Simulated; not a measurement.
**What other settings do to the phonons of (MgS)1(BeTe)3 [001] superlattice, started as zinc blende**

Aim: a phonon run on (MgS)1(BeTe)3 [001] superlattice, started as zinc blende at the usual settings, then tests of other inputs against it.

Calculated with an electronic-structure code; DFT PBEsol, scalar-relativistic, plane waves, PAW.

The structure was built from a prototype and need not be the compound's stable phase.

In doubt: the program warns that the response may not be converged on this k-mesh, which bears on the force constants and all frequencies.

## Step 1: Set-up

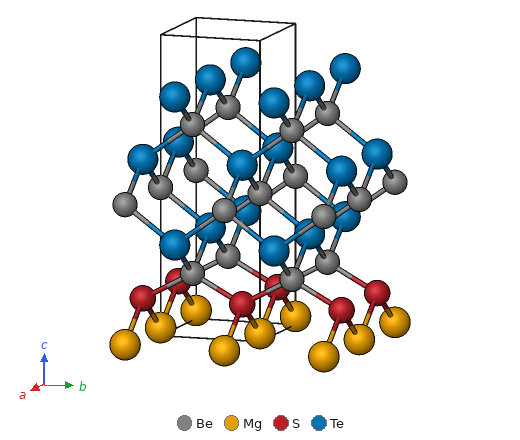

The starting structure, seen slightly off an axis (beryllium grey, magnesium orange, sulfur red, tellurium blue). 2×2×1 cells are drawn. Some periodic images of atoms are drawn too.

## Step 2: Linear response at the zone centre

The cell comes from relaxations at this level that are not shown. The zone centre is the only wavevector solved here; it holds the modes that light can see, as far as symmetry allows. The response to a homogeneous field gives the Born charges and the dielectric tensor, and its change with displacement the Raman tensors.

The input, input.yaml:

```yaml
crystal:
  lattice:
    - [2.815769412, 2.815769412, 0.0]
    - [-2.7740305192, 2.7740305192, 0.0]
    - [0.0, 0.0, 11.3701470863]
  atoms:
    - { symbol: Be, position: [0.5, 0.5, 0.2451878321] }
    - { symbol: Be, position: [0.0, 0.0, 0.4923533345] }
    - { symbol: Be, position: [0.5, 0.5, 0.7398319437] }
    - { symbol: Mg, position: [0.0, 0.0, 0.0269531679] }
    - { symbol: S, position: [0.5, 0.0, 0.1528825748] }
    - { symbol: Te, position: [0.0, 0.5, 0.3681349393] }
    - { symbol: Te, position: [0.5, 0.0, 0.6145744214] }
    - { symbol: Te, position: [0.0, 0.5, 0.8600817863] }
kpoints:
  mp_grid: { grid: [8, 8, 2] }
hamiltonian:
  xc: pbesol
scf:
  occupations: { method: fixed }
output:
  eigenvalues: true
phonons:
  method: dfpt
  dielectric: true
  rigid_motions: translations
  raman: true
```

On the command line:

```
$ dft run input.yaml --threads 4 --pin off --max-ram 14336MiB --backend cpu --events-out ev --progress --plain --runs-dir out
```

Numbers of over 12 decimals in the logs are rounded to 6 here.

What it wrote:

```text
Engine: dft, aarch64-unknown-linux-gnu
Pseudopotentials: kind: paw
Pseudopotential: Be, paw, valence charge 2, recommended cutoff 420 eV (normal), Be.paw
Pseudopotential: Mg, paw, valence charge 10, recommended cutoff 420 eV (normal), Mg.paw
Pseudopotential: S, paw, valence charge 6, recommended cutoff 420 eV (normal), S.paw
Pseudopotential: Te, paw, valence charge 16, recommended cutoff 420 eV (normal), Te.paw
Functional definition: PBEsol
  exchange = pbesol_x
  correlation = pbesol_c
Crystal: 8 atoms, lattice volume = 177.625 Å³
Basis set: ecut = 420 eV, 3473 PW (Γ), exchange–correlation on 54×54×160 points (8 copies of the dense FFT grid, shifted against one another)
Bands: 43, of which v1, the nominal top of the filled ones, is band 35 counted from 1 (34 counted from 0)
Symmetry: 4 space group operations
k-points: 68 of 128 (irreducible under 1 space group operation, time reversal used)
Non-local potential: Be, projectors of the file, l = 0: 2, l = 1: 2, l = 2: 1
Non-local potential: Mg, projectors of the file, l = 0: 3, l = 1: 2, l = 2: 1
Non-local potential: S, projectors of the file, l = 0: 2, l = 1: 2, l = 2: 2
Non-local potential: Te, projectors of the file, l = 0: 2, l = 1: 2, l = 2: 2, l = 3: 2
PAW form: soft (Blöchl's): semilocal exchange-correlation on the pseudo side does not see the compensation charge
PAW frozen core: Be, regenerated for the run's functional, and the local potential with it (the file was generated under x = pbe(κ = 0.804, μ = 0.219515), c = pbe(β = 0.066725))
PAW frozen core: Mg, regenerated for the run's functional, and the local potential with it (the file was generated under x = pbe(κ = 0.804, μ = 0.219515), c = pbe(β = 0.066725))
PAW frozen core: S, regenerated for the run's functional, and the local potential with it (the file was generated under x = pbe(κ = 0.804, μ = 0.219515), c = pbe(β = 0.066725))
PAW frozen core: Te, regenerated for the run's functional, and the local potential with it (the file was generated under x = pbe(κ = 0.804, μ = 0.219515), c = pbe(β = 0.066725))
PAW one-centre angular grid: Be, 110 points (default); XC on 64 Gauss nodes
PAW one-centre angular grid: Mg, 110 points (default); XC on 64 Gauss nodes
PAW one-centre angular grid: S, 110 points (default); XC on 64 Gauss nodes
PAW one-centre angular grid: Te, 590 points (default); XC on 64 Gauss nodes
Initial density: superposition of atomic densities (neutral atoms: chi_scale 0, normalization atom), corrected by the library's trained network
Initial wavefunctions: pseudopotential atomic-orbital guess
Functional: x = pbesol(κ = 0.804, μ = 0.123457), c = pbesol(β = 0.046)
SCF iter   1: F=—  HF=-23777.092786 eV  |F-HF|=—  |Δ(HF+E_count)|=         —  Δρ=3.04e-3  dr2=5.41e-2  ethr=1.77e-3  ⟨swp⟩=5.9  Hψ=10993  notcnv=0  defer=372
preconditioner: auto → Resta (q_TF=auto, 2.336 Å⁻¹)  ε∞=4.0  [insulator: Δε(μ)=1.449 eV  Ē_g=9.107 eV  n_scr=48 (ndim 8)  ℏωp=15.8 eV  f_vac=0.011  ε∞_Penn≈4.0]
SCF iter   2: F=—  HF=-23777.079764 eV  |F-HF|=—  |Δ(HF+E_count)|=   1.30e-2  Δρ=1.26e-3  dr2=6.40e-3  ethr=7.74e-5  ⟨swp⟩=3.1  Hψ=4809  notcnv=0  defer=408
SCF iter   3: F=—  HF=-23777.078162 eV  |F-HF|=—  |Δ(HF+E_count)|=   1.60e-3  Δρ=4.27e-4  dr2=6.20e-4  ethr=9.14e-6  ⟨swp⟩=3.8  Hψ=4706  notcnv=0  defer=408
SCF iter   4: F=—  HF=-23777.078127 eV  |F-HF|=—  |Δ(HF+E_count)|=   3.55e-5  Δρ=1.38e-4  dr2=6.27e-5  ethr=8.85e-7  ⟨swp⟩=2.0  Hψ=3633  notcnv=0  defer=408
SCF iter   5: F=—  HF=-23777.078131 eV  |F-HF|=—  |Δ(HF+E_count)|=   3.81e-6  Δρ=4.33e-5  dr2=4.41e-6  ethr=8.96e-8  ⟨swp⟩=2.0  Hψ=4237  notcnv=0  defer=397
SCF iter   6: F=—  HF=-23777.078135 eV  |F-HF|=—  |Δ(HF+E_count)|=   4.31e-6  Δρ=1.06e-5  dr2=2.55e-7  ethr=6.31e-9  ⟨swp⟩=2.0  Hψ=4563  notcnv=0  defer=366
SCF iter   7: F=—  HF=-23777.078135 eV  |F-HF|=—  |Δ(HF+E_count)|=   2.14e-7  Δρ=3.55e-6  dr2=3.35e-8  ethr=3.64e-10  ⟨swp⟩=2.1  Hψ=4622  notcnv=0  defer=366
SCF iter   8: F=—  HF=-23777.078135 eV  |F-HF|=—  |Δ(HF+E_count)|=   2.31e-8  Δρ=8.30e-7  dr2=2.09e-9  ethr=4.79e-11  ⟨swp⟩=2.0  Hψ=4170  notcnv=0  defer=366
SCF iter   9: F=—  HF=-23777.078135 eV  |F-HF|=—  |Δ(HF+E_count)|=   1.51e-9  Δρ=3.29e-7  dr2=2.91e-10  ethr=2.99e-12  ⟨swp⟩=2.0  Hψ=4852  notcnv=0  defer=366
SCF iter  10: F=-23777.078135 eV  HF=-23777.078135 eV  |F-HF|=1.09e-11  |Δ(HF+E_count)|=  5.46e-11  Δρ=9.39e-8  dr2=2.71e-11  ethr=1.00e-12  ⟨swp⟩=17.5  Hψ=21270  notcnv=0
SCF 1 converged in 10 iterations: F = -23777.078135 eV  dr2 = 2.71e-11
  greatest PAW one-centre occupation: 1.000 electrons in one spin orbital (limit 2), on the Mg atom at site 3 (counted from 0), in its partial waves of l = 0
DFPT response loops at Γ: preconditioner auto → Resta (q_TF=auto, 2.336 Å⁻¹)  ε∞=6.8 (no band partly filled); β = 1.00, the filter's whole step (`scf.mixing.beta` (0.50) is not read by the response loops at its default; to damp them type it under 1.00, their step now; it binds the ground state too); Broyden in place of MSR1
── the response to a field inside a basis, on 10×10×4 k-points: an SCF that follows is theirs, and a resumed run solves both again ──
Bands: 36, of which v1, the nominal top of the filled ones, is band 35 counted from 1 (34 counted from 0)
k-points: 50
Initial density: handed on by an earlier stage of this run
Initial wavefunctions: pseudopotential atomic-orbital guess (no wavefunctions were taken with the density)
Eigensolver: Dense (50 Hₖ)
SCF iter   1: F=—  HF=-23776.974419 eV  |F-HF|=—  |Δ(HF+E_count)|=         —  Δρ=2.91e-4  dr2=5.22e-5  ethr=1.00e-1
preconditioner: auto → Resta (q_TF=auto, 2.336 Å⁻¹)  ε∞=5.3  [insulator: Δε(μ)=1.623 eV  Ē_g=7.612 eV  n_scr=48 (ndim 8)  ℏωp=15.8 eV  f_vac=0.009  ε∞_Penn≈5.3]
SCF iter   2: F=—  HF=-23776.974446 eV  |F-HF|=—  |Δ(HF+E_count)|=   2.72e-5  Δρ=1.57e-4  dr2=1.73e-5  ethr=7.46e-8
SCF iter   3: F=—  HF=-23776.974461 eV  |F-HF|=—  |Δ(HF+E_count)|=   1.47e-5  Δρ=2.46e-5  dr2=9.22e-7  ethr=2.47e-8
SCF iter   4: F=—  HF=-23776.974461 eV  |F-HF|=—  |Δ(HF+E_count)|=   3.98e-7  Δρ=5.30e-6  dr2=6.44e-8  ethr=1.32e-9
SCF iter   5: F=—  HF=-23776.974461 eV  |F-HF|=—  |Δ(HF+E_count)|=   5.01e-8  Δρ=1.13e-6  dr2=3.12e-9  ethr=9.20e-11
SCF iter   6: F=—  HF=-23776.974461 eV  |F-HF|=—  |Δ(HF+E_count)|=   2.58e-9  Δρ=3.46e-7  dr2=2.72e-10  ethr=4.45e-12
SCF iter   7: F=-23776.974461 eV  HF=-23776.974461 eV  |F-HF|=7.28e-12  |Δ(HF+E_count)|=  1.75e-10  Δρ=6.87e-8  dr2=1.15e-11  ethr=1.00e-12
SCF 1 converged in 7 iterations: F = -23776.974461 eV  dr2 = 1.15e-11
DFPT response loops at Γ: preconditioner auto → Resta (q_TF=auto, 2.336 Å⁻¹)  ε∞=6.1 (no band partly filled); β = 1.00, the filter's whole step (`scf.mixing.beta` (0.50) is not read by the response loops at its default; to damp them type it under 1.00, their step now; it binds the ground state too); Broyden in place of MSR1
DFPT response loops at Γ: mixed as the last ones told, above
WARN: field response: ε∞ stands inside a basis, on 10×10×4 points; the force constants stand on the 8×8×2 k-mesh, whose period is 10.94 times the interband length at k = (0.0000, 0.0000, 0.0000), direct gap 1.312 eV, under 14: take them and everything formed from them as unconverged, and compare with a denser kpoints.mp_grid
SCF converged after 10 iterations
Free energy (F): -23777.078135 eV
Harris-Foulkes:  -23777.078135 eV  (|F-HF|=1.09e-11)
Internal energy: -23777.078135 eV  (E = F + TS)
E sigma→0 (E₀):  -23777.078135 eV
Fermi energy:    7.034589 eV
--- Per-component energies (eV) ---
  E_band       = -1170.248796
  E_kinetic    = 784.531264
  E_local      = -6166.347880  (includes V_loc(G=0)·N_el)
  E_nonlocal   = -783.767272
  E_hartree    = 3337.353185
  E_xc         = -552.905866
  E_vxc        = -498.761252  (∫ρ·V_xc dr)
  E_paw        = -14793.597055  (= ΣΔE_a)
  E_vpaw       = -1180.609528  (= ΣTr[D̂ρ^β])
  E_aug_tail   = -0.000599  (compensation charges beyond the density's cutoff)
  E_ewald      = -5603.617763
  E_core_change = 1.273851  (= ΣΔE_core)
  E_smearing   = -0.000000  (= −TS)
  E_closure    = 0.000000  (closes the sum)
  Σ components = -23777.078135   (vs F -23777.078135, Δ=0.00e0)
--- Band table (eV; the first three rows and the last of 68) ---
  k-point 0: bands = [... 31 lower, 5.7269, 6.3101, 6.5208, 7.0346, 8.3470, 9.2559, 9.5271, 9.7539, ... 4 higher]
  k-point 1: bands = [... 31 lower, 5.5692, 5.8494, 6.3635, 6.9151, 8.5529, 9.0611, 9.6838, 9.9279, ... 4 higher]
  k-point 2: bands = [... 31 lower, 5.4095, 5.9672, 6.4109, 6.4800, 8.6756, 9.5954, 9.9920, 10.1850, ... 4 higher]
  k-point 67: bands = [... 31 lower, 3.7778, 3.9093, 4.0121, 4.1742, 9.2226, 9.4371, 9.9507, 10.0347, ... 4 higher]
--- Phonons (Γ-DFPT): 16 representative perturbations + reference, on 68 of 128 k-points (Σ response iterations 52) ---
  k mesh reduced under 1 symmetry operation, with k and −k counted as one. Each operation leaves every solved perturbation unchanged. A smaller set is not considered because the run solves the response to a homogeneous field
  ASR residual: 7.940e-5 → 0.000e0 eV/Å²; symmetrization residual: 2.647e-6 eV/Å²
  ASR residual per site (eV/Å²): 5.16e-5 5.18e-5 7.06e-5 3.00e-5 2.68e-5 2.17e-5 3.13e-5 7.94e-5
  Γ frequencies (cm⁻¹): 0.00 0.00 0.00 59.07 60.71 78.29 84.93 108.35 111.00 132.66 134.58 207.02 239.10 309.93 334.72 343.45 430.73 436.99 449.18 460.42 464.81 479.19 514.42 533.98
  ε∞ (high-frequency dielectric tensor):
        6.743637     0.000029    -0.000000
        0.000029     6.743637     0.000000
       -0.000000     0.000000     6.648051
  ε⁰ (static dielectric tensor: ions relaxed, cell fixed):
        9.146809    -0.736667     0.000000
       -0.736667     9.146809     0.000000
        0.000000     0.000000     8.484719
  ε⁰ − ε∞ (ionic part):
        2.403172    -0.736696     0.000000
       -0.736696     2.403172     0.000000
        0.000000     0.000000     1.836668
  softest optical mode at Γ: 59.07 cm⁻¹; the repairs (sum rule, projections) moved no ω² at Γ by more than (2.16 cm⁻¹)²
  Born effective charges Z* (e; rows j = field, columns β = displacement):
    site 0:
         1.85658   -0.20778   -0.00000
        -0.20778    1.85658   -0.00000
         0.00000   -0.00000    1.36553
    site 1:
         1.29501    0.04939    0.00000
         0.04939    1.29501   -0.00000
        -0.00000   -0.00000    1.14954
    site 2:
         1.41231    0.06343    0.00000
         0.06343    1.41231    0.00000
         0.00000    0.00000    1.19517
    site 3:
         1.72756   -0.01512   -0.00000
        -0.01512    1.72756   -0.00000
        -0.00000    0.00000    2.69566
    site 4:
        -2.23581    0.41398   -0.00000
         0.41398   -2.23581    0.00000
         0.00000    0.00000   -2.16816
    site 5:
        -1.26964   -0.11024    0.00000
        -0.11024   -1.26964    0.00000
        -0.00000    0.00000   -1.26446
    site 6:
        -1.31595    0.00720    0.00000
         0.00720   -1.31595   -0.00000
         0.00000    0.00000   -1.15543
    site 7:
        -1.47006   -0.20087    0.00000
        -0.20087   -1.47006   -0.00000
        -0.00000    0.00000   -1.81785
  Z* charge neutrality: 2.013e-2 e pre-enforcement
  solved inside a basis spanned on kpoints, on 10×10×4 k-points transformed towards the longest dipole: ε∞ is read to err by 3.0e-2, Z* by 2.3e-2 e (field_mesh: kpoints solves on kpoints); Z* is corrected for what the basis lacks
  Raman tensors (in the event stream and the table raman_tensors.tsv): an entry may err by 3.0e1 Å², one of the second-order susceptibility by 1.8e1 pm/V (basis, points and sum rule); their sum over the sites missed zero by 2.234e-3 Å² ahead of its enforcement
  optical modes at Γ without the LO–TO term, one row a degenerate level:
      ω (cm⁻¹)  modes    IR ((D/Å)²/amu)  static Raman (Å⁴/amu)  depolarisation
         59.07      1             0.0159                 2.3014           0.750
         60.71      1             0.0475                 2.1594           0.750
         78.29      1             0.0055                 0.0152           0.750
         84.93      1             0.0000                 0.1532           0.750
        108.35      1             0.0479                 3.0161           0.750
        111.00      1             0.0042                 1.5751           0.740
        132.66      1             0.1269                 1.1657           0.750
        134.58      1             0.0020                 3.1018           0.130
        207.02      1             0.0941               128.0034           0.029
        239.10      1             1.5596                 2.7220           0.750
        309.93      1            16.5964                85.4522           0.750
        334.72      1             3.0708                 3.8956           0.750
        343.45      1            12.0457               124.5098           0.214
        430.73      1             2.2142                79.6185           0.750
        436.99      1             0.4837                 0.9201           0.750
        449.18      1             0.0770                 1.0099           0.750
        460.42      1             7.8068               238.9008           0.750
        464.81      1            19.7652               399.6333           0.750
        479.19      1            11.0280               675.9094           0.184
        514.42      1             0.0027               469.2309           0.075
        533.98      1             0.0448                28.5412           0.142
  optical modes at Γ + LO–TO along q̂ = [1.0000, 0.0000, 0.0000]:
      ω (cm⁻¹)  modes    IR ((D/Å)²/amu)  static Raman (Å⁴/amu)  depolarisation
         59.14      1             0.0121                 2.5571           0.750
         60.98      1             0.0400                 2.2584           0.750
         78.31      1             0.0037                 0.0039           0.750
         84.93      1             0.0000                 0.1530           0.750
        108.49      1             0.0423                 3.1237           0.750
        111.00      1             0.0042                 1.5751           0.740
        132.96      1             0.0829                 1.9121           0.750
        134.58      1             0.0020                 3.1018           0.130
        207.02      1             0.0941               128.0034           0.029
        240.89      1             0.8259                 0.1740           0.750
        324.31      1            12.9535                39.9238           0.750
        342.01      1             4.0030                 3.1603           0.750
        343.45      1            12.0457               124.5098           0.214
        432.02      1             2.2065                59.2462           0.750
        437.32      1             0.1486                 5.0311           0.750
        449.21      1             0.0250                 2.5837           0.750
        461.56      1            10.9347               277.9241           0.750
        479.19      1            11.0280               675.9094           0.184
        494.60      1            20.5391               412.4616           0.750
        514.42      1             0.0027               469.2309           0.075
        533.98      1             0.0448                28.5412           0.142
  optical modes at Γ + LO–TO along q̂ = [0.0000, 1.0000, 0.0000]:
      ω (cm⁻¹)  modes    IR ((D/Å)²/amu)  static Raman (Å⁴/amu)  depolarisation
         59.14      1             0.0121                 2.5571           0.750
         60.98      1             0.0400                 2.2584           0.750
         78.31      1             0.0037                 0.0039           0.750
         84.93      1             0.0000                 0.1530           0.750
        108.49      1             0.0423                 3.1237           0.750
        111.00      1             0.0042                 1.5751           0.740
        132.96      1             0.0829                 1.9121           0.750
        134.58      1             0.0020                 3.1018           0.130
        207.02      1             0.0941               128.0034           0.029
        240.89      1             0.8259                 0.1740           0.750
        324.31      1            12.9535                39.9238           0.750
        342.01      1             4.0030                 3.1603           0.750
        343.45      1            12.0457               124.5098           0.214
        432.02      1             2.2065                59.2462           0.750
        437.32      1             0.1486                 5.0311           0.750
        449.21      1             0.0250                 2.5837           0.750
        461.56      1            10.9347               277.9241           0.750
        479.19      1            11.0280               675.9094           0.184
        494.60      1            20.5391               412.4616           0.750
        514.42      1             0.0027               469.2309           0.075
        533.98      1             0.0448                28.5412           0.142
  optical modes at Γ + LO–TO along q̂ = [0.0000, 0.0000, 1.0000]:
      ω (cm⁻¹)  modes    IR ((D/Å)²/amu)  static Raman (Å⁴/amu)  depolarisation
         59.07      1             0.0159                 2.3014           0.750
         60.71      1             0.0475                 2.1594           0.750
         78.29      1             0.0055                 0.0152           0.750
         84.93      1             0.0000                 0.1532           0.750
        108.35      1             0.0479                 3.0161           0.750
        111.03      1             0.0025                 1.5864           0.732
        132.66      1             0.1269                 1.1657           0.750
        134.59      1             0.0011                 2.9688           0.126
        207.31      1             0.0482               123.8238           0.025
        239.10      1             1.5596                 2.7220           0.750
        309.93      1            16.5964                85.4522           0.750
        334.72      1             3.0708                 3.8956           0.750
        368.67      1             7.9408               189.8088           0.205
        430.73      1             2.2142                79.6185           0.750
        436.99      1             0.4837                 0.9201           0.750
        449.18      1             0.0770                 1.0099           0.750
        460.42      1             7.8068               238.9008           0.750
        464.81      1            19.7652               399.6333           0.750
        503.29      1            15.0249               669.6498           0.156
        514.44      1             0.0331               449.7253           0.086
        534.13      1             0.1709                35.1813           0.067
```

Elapsed: 26 min, on 4 threads of Arm Neoverse N1, shared host; peak memory 3.2 GiB.

Numbers from this step:

- gap on the k-mesh: 1.312 eV
- volume per atom: 22.20 Å³
- sum-rule residual before enforcement: 7.94e-5 eV/Å²
- miss of the charge sum rule: 0.02013 e
- estimated error of the dielectric tensor: 0.03007
- estimated error of the Born charges: 0.02298 e
- point group: mm2
- highest optical mode at the zone centre (no LO-TO term): 534.0 cm⁻¹
- lowest optical zone-centre mode: 59.07 cm⁻¹
- mean high-frequency dielectric constant: 6.712
- largest Born charge (third of the trace): -2.213 e
- mean static dielectric constant: 8.926
- top of the zone-centre spectrum with the field: 534.1 cm⁻¹

(Continued in part 2 of 2.)

[Logs are printed without paths, hosts, clocks, repeated set-up lines and the standing remarks that a program may print on its own settings, such as how far it seeks lower states.]

[Hosts, paths, dates, database ids (printed as entryN), source tags and the programs' standing remarks are cut or masked in the printed files.]
